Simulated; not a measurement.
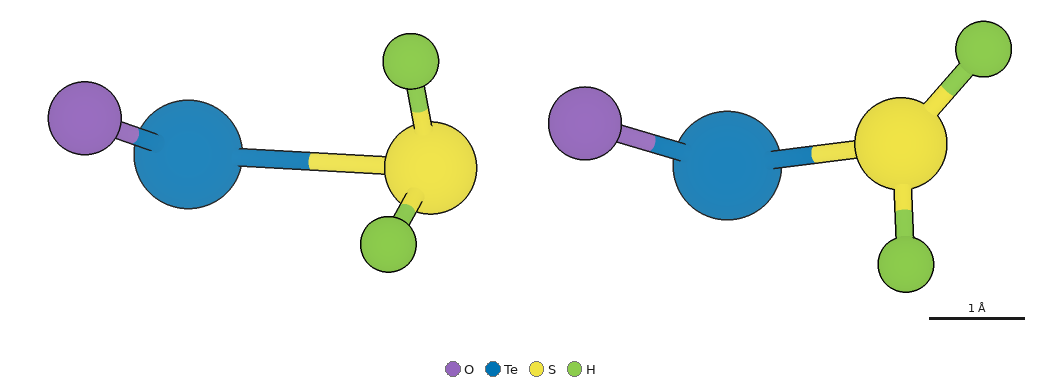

Two geometries of H2TeSO, drawn at one scale. One is the start of a relaxation, the other its converged end. The picture is a ball-and-stick view, seen at a tilt.

Method: RKS PBE-D4/def2-SVP. Settings: force threshold 0.03 eV/Å; at most 250 steps.

**Which one is relaxed?**

The left one is the relaxed one. After 11 accepted moves (12 points after the start) the energy has fallen by 1.508 eV. The largest force component goes from 2.8 to 0.02 eV/Å. The line search rejected the trial step at point 10 of the run, counted from 0. The S atom moves most after the best rigid fit: 0.66 Å. By element the largest moves are S 0.66 Å, H 0.58 Å, Te 0.30 Å, O 0.25 Å. Among the contacts that change: S–Te 2.358 → 2.891 Å, O–Te 1.960 → 1.888 Å, H–S 1.345 → 1.367 Å. Bond angles that change, for instance: Te–S–H 135.4° → 94.7°, H–S–H 126.2° → 91.5°, Te–S–H 98.3° → 95.1°.

Time and hardware: a run of the calculation behind this (5 atoms in its input) took 15 s of wall time on 2 threads of Intel Xeon Platinum 8259CL. The host was shared with other jobs. The program was a development build.
